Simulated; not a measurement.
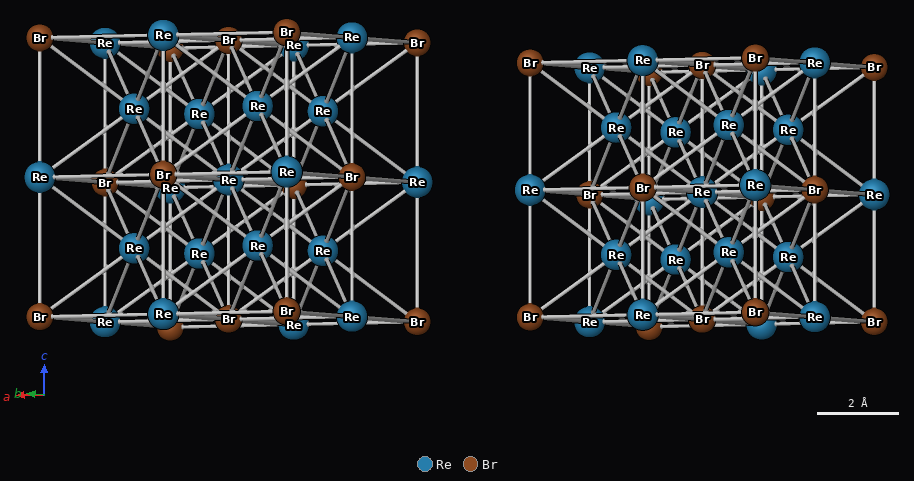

Two geometries of crystalline Re3Br (built on the BiF3 (D0_3)_225 type) (coarse preliminary run), drawn at one scale. One is the start of a relaxation, the other its converged end. Style: ball-and-stick. Shown: the conventional cell (4 times the calculation's cell), from a free direction. Lengths and directions refer to the drawn axes.

The calculation used an electronic-structure code, DFT PBE, scalar-relativistic, plane waves, PAW. (plane-wave cutoff 420 eV; k-point mesh 4 × 4 × 4; occupations gaussian; smearing width 0.1 eV; collinear spin; cell and atoms relaxed; force threshold 0.04 eV/Å; at most 70 steps)

> Which geometry has the lower energy?

The right one is the relaxed one. Case: anti-BiF3 (D0_3) type (Fm-3m, No. 225). No atom moves by more than 0.005 Å relative to the cell. The drawn cell changes as follows: a = b = c 6.927 → 6.315 Å (−8.8 %); the volume changes by −24.2 %. Near-neighbour distances that change, for instance: Br–Re 3.463 → 3.157 Å, Br–Re 2.999 → 2.734 Å, Re–Re 2.999 → 2.734 Å. The space group stays Fm-3m (No. 225). The energy falls by 2.777 eV per cell of the calculation in 4 accepted moves (5 points after the start). All forces vanish by symmetry, so only the cell relaxes. Pressure: −33.76 GPa at the start and −0.05 GPa at the end. At 1 point the geometry stayed and the basis and grid were re-selected for the new cell (energy shift of 8.6 meV per cell of the calculation at most each time). The program noted that the starting moments weren't kept.

The PBE cell relaxation behind this (4 atoms in its input) needed 23 s of wall time on one thread of Arm Neoverse V2, with a peak memory of 0.36 GiB. The command was `dft run input.yaml --threads 1 --pin off --max-ram 2560MiB --backend cpu --events-out ev --progress --plain --runs-dir out`. The host was shared, so the time is rough. The program was a development build.
